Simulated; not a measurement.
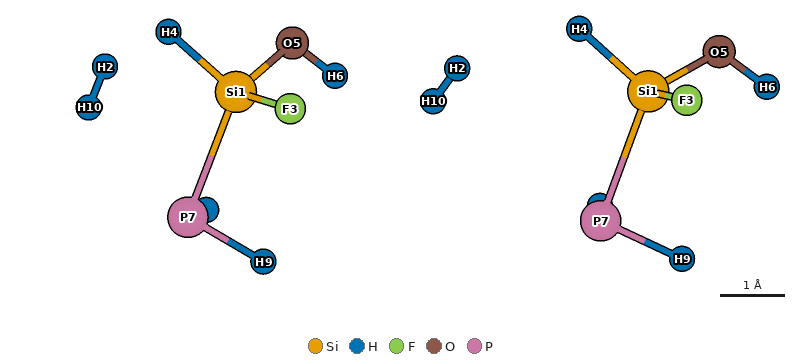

Two geometries of SiPH6OF, drawn at one scale. One is the start of a relaxation, the other its converged end. The picture is a ball-and-stick view, seen at a tilt.

Level of theory: RKS PBE0-D4/6-31G*. Settings: no spin polarisation; force threshold 0.03 eV/Å; at most 50 steps.

Q: Which one is relaxed?

A: The right one is the relaxed one. The run was meant to prepare an end point of a later path (reaction) calculation, from a guessed geometry; whether the relaxed structure still is that end point isn't judged here. The energy falls by 16.2 kJ/mol in 19 geometry steps. The largest force component goes from 1 to 0.024 eV/Å. The atom that moves furthest after the best rigid fit is an H atom (0.91 Å). Largest moves by element: H 0.91 Å, O 0.47 Å, P 0.22 Å, F 0.22 Å, Si 0.20 Å. Among the contacts that change: P–Si 2.204 → 2.250 Å, H–H 0.711 → 0.745 Å. Among other motions, groups turn about P–Si by about 25°.

Limits of the set-up: the start holds two separate molecules, 2.3 Å apart at their closest, whose relative position is a soft coordinate.

The PBE0-D4/6-31G* relaxation behind this (10 atoms in its input) took 81 s of wall time on one thread of Arm Neoverse V1, with a peak memory of 0.16 GiB. Command: `dft run input.yaml --threads 1 --pin off --max-ram 2048MiB --backend cpu --events-out ev --progress --plain --runs-dir out`. The host was shared, so the time is rough. The program was a development build.
